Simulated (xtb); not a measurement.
# Run report: SiNH2BrF2, property calculation

System: SiNH2BrF2, SMILES N[Si](F)(F)Br.
Method: GFN2-xTB (xtb 6.7.1).

The geometry comes from this level: GFN2-xTB.

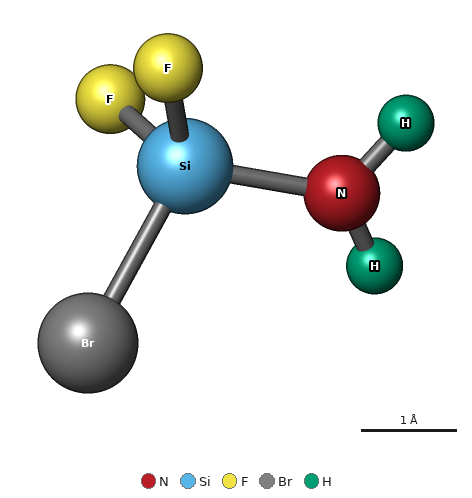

*The structure (ball-and-stick view, seen at a tilt).*

**Input (input.xyz)**
```
7

N     -0.80420000     0.40747000     0.62601000
Si     0.42270000    -0.28922000    -0.30466000
F      0.94571000    -1.58937000     0.43652000
F      0.02024000    -0.84705000    -1.74071000
Br     2.02739000     1.13584000    -0.60048000
H     -1.47244000    -0.15800000     1.11815000
H     -1.13939000     1.34032000     0.46518000
```

Hardware: 1 thread of Intel Xeon (Sapphire Rapids), 64 GiB of memory available, shared host.

Launch command:
```bash
xtb --etemp 100 --gfn 2 --fod -- input.xyz | tee run.log
```

**The program's output**
```
* xtb version 6.7.1
   ID    Z sym.   atoms
    1    7 N      1
    2   14 Si     2
    3    9 F      3, 4
    4   35 Br     5
    5    1 H      6, 7

           -------------------------------------------------
          |                Calculation Setup                |
           -------------------------------------------------

          program call               : xtb --etemp 100 --gfn 2 --fod -- input.xyz
          coordinate file            : input.xyz
          omp threads                :                     1

           -------------------------------------------------
          |                 G F N 2 - x T B                 |
           -------------------------------------------------

      * Hamiltonian:
        H0-scaling (s, p, d)           1.850000    2.230000    2.230000
        zeta-weighting                 0.500000
      * Dispersion:
        s8                             2.700000
        a1                             0.520000
        a2                             5.000000
        s9                             5.000000
      * Repulsion:
        kExp                           1.500000    1.000000
        rExp                           1.000000
      * Coulomb:
        alpha                          2.000000
        third order                    shell-resolved
        anisotropic                    true
        a3                             3.000000
        a5                             4.000000
        cn-shift                       1.200000
        cn-exp                         4.000000
        max-rad                        5.000000

          ...................................................
          :                      SETUP                      :
          :.................................................:
          :  # basis functions                  34          :
          :  # atomic orbitals                  32          :
          :  # shells                           14          :
          :  # electrons                        32          :
          :  max. iterations                   250          :
          :  Hamiltonian                  GFN2-xTB          :
          :  restarted?                      false          :
          :  GBSA solvation                  false          :
          :  PC potential                    false          :
          :  electronic temp.          100.0000000     K    :
          :  accuracy                    1.0000000          :
          :  -> integral cutoff          0.2500000E+02      :
          :  -> integral neglect         0.1000000E-07      :
          :  -> SCF convergence          0.1000000E-05 Eh   :
          :  -> wf. convergence          0.1000000E-03 e    :
          :  Broyden damping             0.4000000          :
          :  net charge                          0          :
          :  unpaired electrons                  0          :
          ...................................................

 iter      E             dE          RMSdq      gap      omega  full diag
   1    -19.4228126 -0.194228E+02  0.835E+00    6.72       0.0  T
   2    -19.4856852 -0.628726E-01  0.413E+00    7.17       1.0  T
   3    -19.4881668 -0.248160E-02  0.211E+00    7.54       1.0  T
   4    -19.4915065 -0.333964E-02  0.177E+00    6.88       1.0  T
   5    -19.4986614 -0.715499E-02  0.972E-01    7.16       1.0  T
   6    -19.4995489 -0.887417E-03  0.572E-01    7.23       1.0  T
   7    -19.4999368 -0.387982E-03  0.229E-01    7.25       1.0  T
   8    -19.4999786 -0.417273E-04  0.790E-02    7.23       1.0  T
   9    -19.4999863 -0.776710E-05  0.318E-02    7.24       1.2  T
  10    -19.4999871 -0.813478E-06  0.174E-02    7.24       2.2  T
  11    -19.4999873 -0.112479E-06  0.142E-02    7.23       2.7  T
  12    -19.4999879 -0.628885E-06  0.605E-03    7.24       6.2  T
  13    -19.4999880 -0.669647E-07  0.359E-03    7.24      10.5  T
  14    -19.4999880 -0.557666E-07  0.854E-04    7.24      44.3  T
  15    -19.4999880 -0.256690E-08  0.156E-04    7.24     242.1  T

   *** convergence criteria satisfied after 15 iterations ***

         #    Occupation            Energy/Eh            Energy/eV
      -------------------------------------------------------------
         1        2.0000           -0.9198213             -25.0296
       ...           ...                  ...                  ...
        10        2.0000           -0.5365716             -14.6009
        11        2.0000           -0.5290544             -14.3963
        12        2.0000           -0.5271074             -14.3433
        13        2.0000           -0.4826848             -13.1345
        14        2.0000           -0.4482158             -12.1966
        15        2.0000           -0.4449527             -12.1078
        16        2.0000           -0.4406652             -11.9911 (HOMO)
        17                         -0.1746749              -4.7531 (LUMO)
        18                         -0.1545620              -4.2058
        19                         -0.1389417              -3.7808
        20                         -0.0754466              -2.0530
        21                          0.0075169               0.2045
       ...                                ...                  ...
        32                          1.1790845              32.0845
      -------------------------------------------------------------
                  HL-Gap            0.2659903 Eh            7.2380 eV
             Fermi-level           -0.3076701 Eh           -8.3721 eV

 SCC (total)                   0 d,  0 h,  0 min,  0.005 sec
 SCC setup                      ...        0 min,  0.000 sec (  1.306%)
 Dispersion                     ...        0 min,  0.000 sec (  0.474%)
 classical contributions        ...        0 min,  0.000 sec (  0.243%)
 integral evaluation            ...        0 min,  0.001 sec ( 16.058%)
 iterations                     ...        0 min,  0.003 sec ( 54.583%)
 molecular gradient             ...        0 min,  0.001 sec ( 26.167%)
 printout                       ...        0 min,  0.000 sec (  1.029%)

         :::::::::::::::::::::::::::::::::::::::::::::::::::::
         ::                     SUMMARY                     ::
         :::::::::::::::::::::::::::::::::::::::::::::::::::::
         :: total energy             -19.401054200060 Eh    ::
         :: gradient norm              0.000659313784 Eh/a0 ::
         :: HOMO-LUMO gap              7.237963332898 eV    ::
         ::.................................................::
         :: SCC energy               -19.499986138460 Eh    ::
         :: -> isotropic ES            0.054375513929 Eh    ::
         :: -> anisotropic ES         -0.002524615148 Eh    ::
         :: -> anisotropic XC         -0.019110961716 Eh    ::
         :: -> dispersion             -0.004706509278 Eh    ::
         :: repulsion energy           0.098931938400 Eh    ::
         :: add. restraining           0.000000000000 Eh    ::
         :: total charge               0.000000000000 e     ::
         :::::::::::::::::::::::::::::::::::::::::::::::::::::

           -------------------------------------------------
          |                Property Printout                |
           -------------------------------------------------

    * Orbital Energies and Occupations

         #    Occupation            Energy/Eh            Energy/eV
      -------------------------------------------------------------
         1        2.0000           -0.9198213             -25.0296
       ...           ...                  ...                  ...
         4        2.0000           -0.6836575             -18.6033
         5        2.0000           -0.6169107             -16.7870
         6        2.0000           -0.5654777             -15.3874
         7        2.0000           -0.5581062             -15.1868
         8        2.0000           -0.5552294             -15.1086
         9        2.0000           -0.5475691             -14.9001
        10        2.0000           -0.5365716             -14.6009
        11        2.0000           -0.5290544             -14.3963
        12        2.0000           -0.5271074             -14.3433
        13        2.0000           -0.4826848             -13.1345
        14        2.0000           -0.4482158             -12.1966
        15        2.0000           -0.4449527             -12.1078
        16        2.0000           -0.4406652             -11.9911 (HOMO)
        17                         -0.1746749              -4.7531 (LUMO)
        18                         -0.1545620              -4.2058
        19                         -0.1389417              -3.7808
        20                         -0.0754466              -2.0530
        21                          0.0075169               0.2045
        22                          0.0146594               0.3989
        23                          0.0233793               0.6362
        24                          0.0314885               0.8568
        25                          0.0747121               2.0330
        26                          0.1076754               2.9300
        27                          0.1163692               3.1666
       ...                                ...                  ...
        32                          1.1790845              32.0845
      -------------------------------------------------------------
                  HL-Gap            0.2659903 Eh            7.2380 eV
             Fermi-level           -0.3076701 Eh           -8.3721 eV

     #   Z          covCN         q      C6AA      α(0)
     1   7 N        2.543    -0.380    29.852     8.114
     2  14 Si       3.062     0.658   156.024    27.069
     3   9 F        0.706    -0.251    11.791     4.055
     4   9 F        0.706    -0.251    11.792     4.055
     5  35 Br       0.833    -0.131   188.402    22.130
     6   1 H        0.861     0.177     1.232     1.738
     7   1 H        0.861     0.179     1.218     1.728

 Mol. C6AA /au·bohr⁶  :       1601.860997
 Mol. C8AA /au·bohr⁸  :      74048.710502
 Mol. α(0) /au        :         68.889529

NFOD :     0.0000

 Loewdin FODpop      n(s)   n(p)   n(d)
     1N     0.0000   0.000  0.000  0.000
     2Si    0.0000   0.000  0.000  0.000
     3F     0.0000   0.000  0.000  0.000
     4F     0.0000   0.000  0.000  0.000
     5Br    0.0000   0.000  0.000  0.000
     6H     0.0000   0.000  0.000  0.000
     7H     0.0000   0.000  0.000  0.000

Wiberg/Mayer (AO) data.
largest (>0.10) Wiberg bond orders for each atom

 ---------------------------------------------------------------------------
     #   Z sym  total        # sym  WBO       # sym  WBO       # sym  WBO
 ---------------------------------------------------------------------------
     1   7 N    3.242 --     2 Si   1.178     7 H    0.958     6 H    0.955
     2  14 Si   4.454 --     1 N    1.178     5 Br   1.103     3 F    1.085
                             4 F    1.075
     3   9 F    1.211 --     2 Si   1.085
     4   9 F    1.212 --     2 Si   1.075
     5  35 Br   1.251 --     2 Si   1.103
     6   1 H    0.969 --     1 N    0.955
     7   1 H    0.968 --     1 N    0.958
 ---------------------------------------------------------------------------

Topologies differ in total number of bonds
Writing topology from bond orders to xtbtopo.mol

molecular dipole:
                 x           y           z       tot (Debye)
 q only:       -0.737       0.625       0.472
   full:       -1.930      -0.301       0.652       5.235
molecular quadrupole (traceless):
                xx          xy          yy          xz          yz          zz
 q only:        1.425      -0.583      -0.663      -1.150      -0.349      -0.763
  q+dip:       -2.581      -9.002      -0.848       0.495       1.686       3.428
   full:       -2.248      -8.707      -0.708       0.436       1.289       2.955

 cube_pthr     :   0.050
 cube_step     :   0.400
 cube_boundoffset     :   3.000
 non-zero P (%):   0.000   nmat:       0
 Grid Boundaries (x y z) :
   6.8312118477942345        5.5328377193512690        5.1129972662443457
  -5.7825083349361215       -6.0034740106879898       -6.2894651623880469
 Total # of points       26912
 writing fod.cub
 N    (numint) :  0.000
cpu  time for cube

           -------------------------------------------------
          | TOTAL ENERGY              -19.401054200060 Eh   |
          | GRADIENT NORM               0.000659313784 Eh/α |
          | HOMO-LUMO GAP               7.237963332898 eV   |
           -------------------------------------------------

------------------------------------------------------------------------
------------------------------------------------------------------------
 total:
 *  cpu-time:     0 d,  0 h,  0 min,  0.027 sec
 * ratio c/w:     1.000 speedup
 SCF:
 *  cpu-time:     0 d,  0 h,  0 min,  0.005 sec
 * ratio c/w:     1.000 speedup
```

**Standard error**
```
normal termination of xtb
```

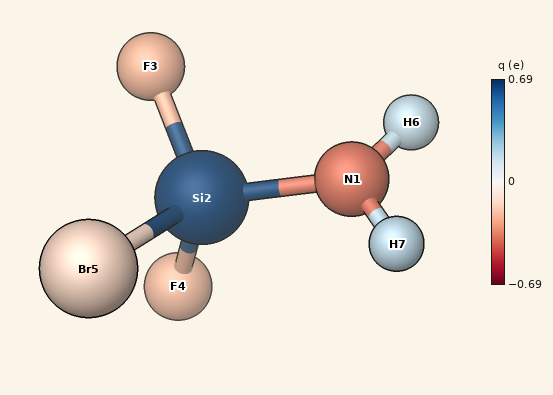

*Mulliken charges, as the colour of each atom (ball-and-stick view, seen at a tilt; atoms are numbered from 1 in the order of the input).*

By element: N −0.38, Si +0.66, F −0.25, Br −0.13 and H +0.18 e.

**Results in brief**

- outcome: converged
- electrons treated: 32
- total energy: −19.401054 hartree
- dispersion energy: −0.004707 hartree
- basis functions: 34
- HOMO: −11.99 eV
- LUMO: −4.75 eV
- dipole moment: 5.23 D
- peak memory: 0.076 GiB

Settings chosen away from the usual ones: method = gfn2-xtb; task = fod; x = {"etemp": 100}.
